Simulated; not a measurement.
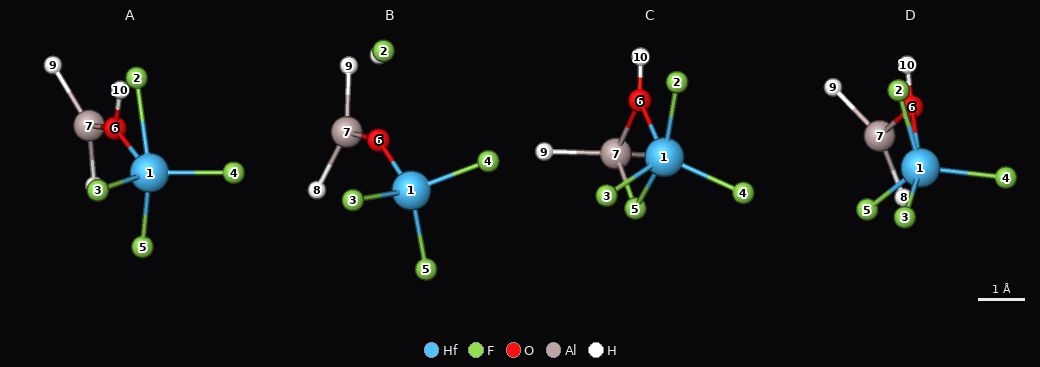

4 geometries from one relaxation of HfAlH3OF4, in shuffled order. The picture is a ball-and-stick view, seen from a free direction.

The run was meant to prepare an end point of a later path (reaction) calculation, from a guessed geometry; whether the relaxed structure still is that end point isn't judged here.

Theory: RKS PBE0/def2-SVP. Settings: no spin polarisation; force threshold 0.03 eV/Å; at most 50 steps.

> Put them in the order of the run, from the start to the converged end.

B, A, D, C. They are steps 0, 20, 33, 47, at +213.2 kJ/mol, +155.9 kJ/mol, +88.7 kJ/mol relative to the last. The largest move after the best rigid fit is that of H9, 2.48 Å. By element the largest moves are H 2.48 Å, F 1.89 Å, O 0.88 Å, Hf 0.79 Å, Al 0.62 Å. Near-neighbour distances that change, for instance: F5–Al7 4.222 → 1.837 Å, F2–H10 0.926 → 2.743 Å, Hf1–F2 3.170 → 1.911 Å, O6–H10 2.205 → 0.963 Å. New bonds form, among them: F5–Al7 (4.22 → 1.84 Å), Hf1–F2 (3.17 → 1.91 Å), O6–H10 (2.20 → 0.96 Å). Bonds break, among them: F2–H10 (0.93 → 2.74 Å). Bond angles that change, for instance: Hf1–O6–Al7 153.1° → 105.9°, F5–Hf1–O6 105.7° → 67.6°, F3–Hf1–F5 106.7° → 92.5°. After 44 accepted moves (47 points after the start) the energy has fallen by 213.2 kJ/mol. Largest force component: 1.3 eV/Å at the start, 0.015 eV/Å at the end. The line search rejected the trial steps at points 12, 25, 45 of the run, counted from 0. The forces were under the threshold at step 14 (counted from 0), but the run went on from there. Cost: 2.7 min on 4 threads of Arm Neoverse V1 (shared host), peak memory 0.36 GiB.

Limits of the set-up: the start holds two separate molecules, 2.2 Å apart at their closest, whose relative position is a soft coordinate and is computed without a dispersion correction.
